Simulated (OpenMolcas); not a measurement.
# Run report: C₂H₃Cl, single-point calculation (part 1 of 2)

The run: single-point calculation of C₂H₃Cl, multiplicity 3. Method and program: NEVPT2/ANO-RCC-VDZP, DKH2 (OpenMolcas 26.06).

The geometry is that of the parent species in another charge or spin state. The geometry comes from this level: PBE0-D4/def2-TZVP.

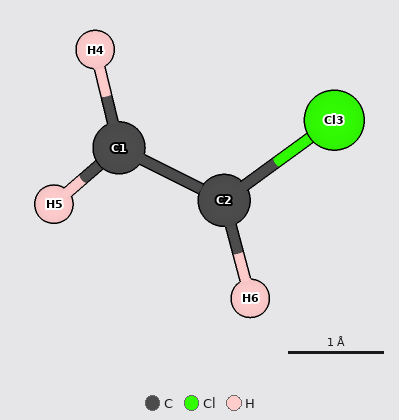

**Figure 1.** The input geometry (ball-and-stick view, seen at a tilt; atoms are numbered from 1 in the order of the input).

## The input
```
>>> EXPORT MOLCAS_PRINT=2

&gateway
  coord
  6
  angstrom
  C       -0.461860       0.202020      -0.539180
  C        0.378470      -0.011560       0.455830
  Cl       0.897380      -1.579540       0.939640
  H       -0.883050      -0.607730      -1.121290
  H       -0.744690       1.217510      -0.788270
  H        0.813760       0.779300       1.053260
  basis
  ANO-RCC-VDZP
  group
  NoSym

&seward

&rasscf
  fileorb
  $CurrDir/step2.RasOrb
  spin
  3
  nactel
  8 0 0
  inactive
  12
  ras2
  8
  orblisting
  Few
  orbappear
  Compact

&caspt2
  sc-nevpt2
```

Command:
```bash
export MOLCAS_MEM=1860
pymolcas step10.input > step10.log
```

## Output
```
--- Start Module: gateway ---

                                              &GATEWAY

                       available to each process: 1.9 GB of memory, 1 thread

++    Symmetry information:
      ---------------------

                    Character Table for C1

                             E
                    a        1  x, y, xy, Rz, z, xz, Ry, yz, Rx, I
--

++    Basis set information:
      ----------------------

      Basis set label: C.ANO-RCC...3S2P1D.

      Electronic valence basis set:
      ------------------
      Associated Effective Charge   6.000000 au
      Associated Actual Charge      6.000000 au
      Nuclear Model: Point charge

      Shell  nPrim  nBasis  Cartesian Spherical Contaminant
         s      14       3        X
         p       9       2        X
         d       4       1                 X

      Basis set label: CL.ANO-RCC...4S3P1D.

      Electronic valence basis set:
      ------------------
      Associated Effective Charge  17.000000 au
      Associated Actual Charge     17.000000 au
      Nuclear Model: Point charge

      Shell  nPrim  nBasis  Cartesian Spherical Contaminant
         s      17       4        X
         p      12       3        X
         d       5       1                 X

      Basis set label: H.ANO-RCC...2S1P.

      Electronic valence basis set:
      ------------------
      Associated Effective Charge   1.000000 au
      Associated Actual Charge      1.000000 au
      Nuclear Model: Point charge

      Shell  nPrim  nBasis  Cartesian Spherical Contaminant
         s       8       2        X
         p       4       1        X
--

++    Molecular structure info:
      -------------------------

                    ************************************************
                    **** Cartesian Coordinates / bohr, angstrom ****
                    ************************************************

     Center  Label                x              y              z                     x              y              z
        1      C1              -0.872789       0.381762      -1.018903             -0.461860       0.202020      -0.539180
        2      C2               0.715205      -0.021845       0.861394              0.378470      -0.011560       0.455830
        3      CL3              1.695802      -2.984898       1.775662              0.897380      -1.579540       0.939640
        4      H4              -1.668723      -1.148443      -2.118931             -0.883050      -0.607730      -1.121290
        5      H5              -1.407260       2.300760      -1.489614             -0.744690       1.217510      -0.788270
        6      H6               1.537784       1.472664       1.990373              0.813760       0.779300       1.053260

                    ***************************************
                    *    InterNuclear Distances / bohr    *
                    ***************************************

               1 C1            2 C2            3 CL3           4 H4            5 H5            6 H6
    1 C1       0.000000
    2 C2       2.494020        0.000000
    3 CL3      5.073624        3.252252        0.000000
    4 H4       2.045752        3.979280        5.464472        0.000000
    5 H5       2.046896        3.927670        6.944726        3.515879        0.000000
    6 H6       4.007077        2.045675        4.465526        5.834232        4.633502        0.000000

                    *******************************************
                    *    InterNuclear Distances / angstrom    *
                    *******************************************

               1 C1            2 C2            3 CL3           4 H4            5 H5            6 H6
    1 C1       0.000000
    2 C2       1.319779        0.000000
    3 CL3      2.684846        1.721017        0.000000
    4 H4       1.082566        2.105744        2.891674        0.000000
    5 H5       1.083171        2.078434        3.674991        1.860523        0.000000
    6 H6       2.120454        1.082525        2.363055        3.087343        2.451944        0.000000

                    **************************************
                    *    Valence Bond Angles / degree    *
                    **************************************
                          Atom centers                 Phi
                      2 C2       1 C1       4 H4       122.15
                      2 C2       1 C1       5 H5       119.43
                      4 H4       1 C1       5 H5       118.43
                      1 C1       2 C2       6 H6       123.63

           ***************************************************************
           *              Valence Dihedral Angles / degree               *
           ***************************************************************
                    Atom centers                       Phi1     Phi2     Theta
           4 H4       1 C1       2 C2       6 H6        122.15   123.63  -180.00
           5 H5       1 C1       2 C2       6 H6        119.43   123.63     0.00
--

            Nuclear Potential Energy             89.26885695 au

--- Stop Module: gateway /rc=_RC_ALL_IS_WELL_ ---

--- Start Module: seward ---

                                              &SEWARD

                       available to each process: 1.9 GB of memory, 1 thread

               SEWARD will generate:
                  Multipole Moment integrals up to order  2
                  Kinetic Energy integrals
                  Nuclear Attraction integrals (point charge)
                  One-Electron Hamiltonian integrals
                  Velocity integrals
                  Relativistic Douglas-Kroll-Hess integrals:
                    - Parametrization         : EXP
                    - DKH order of Hamiltonian: 2
                    - DKH order of Properties : 0
                         - multipole moment operators
                         - electric potential operators
                         - contact operators
                  Orbital angular momentum around (  0.9011  -1.5714   0.9448 )
                  Velocity quadrupole around (  0.9011  -1.5714   0.9448 )
                  Atomic mean-field integrals
                  Two-Electron Repulsion integrals

                   Integrals are discarded if absolute value <: 1.00E-14
                   Integral cutoff threshold is set to       <: 1.00E-16

            Nuclear Potential Energy             89.26885695 au

      Basis set specifications :
      Symmetry species         a
      Basis functions           61

--- Stop Module: seward /rc=_RC_ALL_IS_WELL_ ---
--- Module seward spent 4 seconds ---

--- Start Module: rasscf ---

                                              &RASSCF

                       available to each process: 1.9 GB of memory, 1 thread

      Header of the ONEINT file:
      --------------------------

      OrdInt status: non-squared

      Cartesian coordinates in angstrom:
      -----------------------------------------------------
      No.  Label        X            Y            Z
      -----------------------------------------------------
       1   C1        -0.46186000   0.20202000  -0.53918000
       2   C2         0.37847000  -0.01156000   0.45583000
       3   CL3        0.89738000  -1.57954000   0.93964000
       4   H4        -0.88305000  -0.60773000  -1.12129000
       5   H5        -0.74469000   1.21751000  -0.78827000
       6   H6         0.81376000   0.77930000   1.05326000
      -----------------------------------------------------
      Nuclear repulsion energy =   89.26885695

++    Wave function specifications:
      -----------------------------

      Number of closed shell electrons          24
      Number of electrons in active shells       8
      Max number of holes in RAS1 space          0
      Max nr of electrons in RAS3 space          0
      Number of inactive orbitals               12
      Number of active orbitals                  8
      Number of secondary orbitals              41
      Spin quantum number                      1.0
      State symmetry                             1
--

++    Orbital specifications:
      -----------------------

      Symmetry species                           1
                                                 a
      Frozen orbitals                            0
      Inactive orbitals                         12
      Active orbitals                            8
      RAS1 orbitals                              0
      RAS2 orbitals                              8
      RAS3 orbitals                              0
      Secondary orbitals                        41
      Deleted orbitals                           0
      Number of basis functions                 61
--

++    CI expansion specifications:
      ----------------------------

      Number of CSFs                          2352
      Number of determinants                  3136
      Number of root(s) required                 1
      Root chosen for geometry opt.              1
      CI root used                               1

      highest root included in the CI            1
      max. size of the explicit Hamiltonian    200
--

++    Optimization specifications:
      ----------------------------

      RASSCF algorithm: Conventional
      Maximum number of macro iterations       200
      Maximum number of SX iterations          100
      Threshold for RASSCF energy            1.000E-08
      Threshold for max MO rotation          1.000E-01
      Threshold for max BLB element          1.000E-04
      Level shift parameter                  5.000E-01
      Make Quasi-Newton update
--

      The MO-coefficients are taken from the file:
      step2.RasOrb
      Title: RASSCF average (pseudo-natural) orbitals

      Total molecular charge    0.00

      ************************************************************************************************************************
      *                                            Wave function control section                                             *
      ************************************************************************************************************************

                                         RASSCF iterations: Energy and convergence statistics
                                         ----------------------------------------------------

          iter iter root      energy       change     param      element    value   shift minimum  type update hh:mm:ss
 Nr of preliminary CI iterations:   4
        1   1   17    1  -538.31245067    0.00E+00  -9.50E-02   19  36 1 -1.19E-01*  0.51   0.00    SX    NO    0:00:00
        2   3   17    1  -538.34826822   -3.58E-02* -3.79E-02   19  36 1 -4.74E-02*  0.45   0.00    SX    NO    0:00:00
        3   1   10    1  -538.35396108   -5.69E-03* -1.65E-02   19  36 1 -2.03E-02*  0.44   0.00    SX    NO    0:00:00
        4   3    9    1  -538.35513626   -1.18E-03*  9.44E-03   19  36 1 -9.91E-03*  0.44   0.00    SX    NO    0:00:00
        5   3    9    1  -538.35545055   -3.14E-04*  1.10E-02   19  36 1 -4.89E-03*  0.43   2.25    LS   YES    0:00:00
        6   3    9    1  -538.35557924   -1.29E-04* -4.56E-03   16  32 1  1.57E-03*  0.43   1.00    QN   YES    0:00:00
        7   3    9    1  -538.35560216   -2.29E-05* -5.14E-03   16  32 1  7.02E-04*  0.43   2.16    LS   YES    0:00:00
        8   4    8    1  -538.35561478   -1.26E-05* -4.74E-03   16  31 1  3.15E-04*  0.43   1.36    QN   YES    0:00:00
        9   4    8    1  -538.35562187   -7.09E-06*  8.72E-03   16  32 1 -5.05E-04*  0.43   2.08    QN   YES    0:00:00
       10   4    8    1  -538.35562989   -8.03E-06*  4.35E-03   16  32 1 -3.92E-04*  0.43   1.34    QN   YES    0:00:00
       11   4    7    1  -538.35563218   -2.28E-06*  2.24E-03   14  31 1  1.83E-04*  0.43   1.52    LS   YES    0:00:00
       12   4    7    1  -538.35563248   -3.04E-07*  9.70E-04   14  31 1  1.68E-04*  0.43   1.01    QN   YES    0:00:00
       13   3    6    1  -538.35563288   -3.96E-07*  7.00E-04   14  31 1  6.69E-05   0.43   1.72    LS   YES    0:00:00
       14   3    6    1  -538.35563297   -8.92E-08*  2.67E-04   16  32 1  4.79E-05   0.43   1.03    QN   YES    0:00:00
       15   3    5    1  -538.35563300   -3.36E-08*  2.93E-04   16  32 1  1.83E-05   0.43   1.93    QN   YES    0:00:00
       16   3    4    1  -538.35563301   -1.44E-08*  7.93E-05   12  20 1 -1.00E-05   0.43   1.16    QN   YES    0:00:00
       17   1    4    1  -538.35563302   -2.06E-09  -9.32E-05   12  20 1 -6.69E-06   0.43   1.79    QN   YES    0:00:00
      Convergence after 17 iterations
       18   1    4    1  -538.35563302   -1.13E-09  -9.32E-05   10  20 1  2.55E-06   0.43   1.79    QN   YES    0:00:00

      ************************************************************************************************************************
                                                      Wave function printout:
                       occupation of active orbitals, and spin coupling of open shells (u,d: Spin up or down)
      ************************************************************************************************************************

      Note: transformation to natural orbitals
      has been made, which may change the order of the CSFs.

      printout of CI-coefficients larger than  0.05 for root  1
      energy=    -538.355633
      conf/sym  11111111     Coeff  Weight
             3  222u00u0   0.98183 0.96399
           247  220u20u0   0.05609 0.00315
           388  022u00u2  -0.09320 0.00869

      Natural orbitals and occupation numbers for root  1
      sym 1:   1.966752   1.984194   1.987703   1.006224   0.010914   0.012991   0.997168   0.034053

      ************************************************************************************************************************
      *                                                    Final results                                                     *
      ************************************************************************************************************************

++    Final optimization conditions:
      ------------------------------

      Average CI energy                            -538.35563302
      RASSCF energy for state  1                   -538.35563302
      Super-CI energy                                -0.00000000
      RASSCF energy change                            0.00000000
      Max change in MO coefficients               1.043E-04
      Max non-diagonal density matrix element    -9.317E-05
      Maximum BLB matrix element                  2.553E-06
      (orbital pair  10,  20 in symmetry   1)
      Norm of electronic gradient            1.134E-05
--
```

Cost: the OpenMolcas run behind this (6 atoms in its input) took 9.6 s of wall time on one thread of Arm Neoverse V1. The host was shared, so the time is rough.
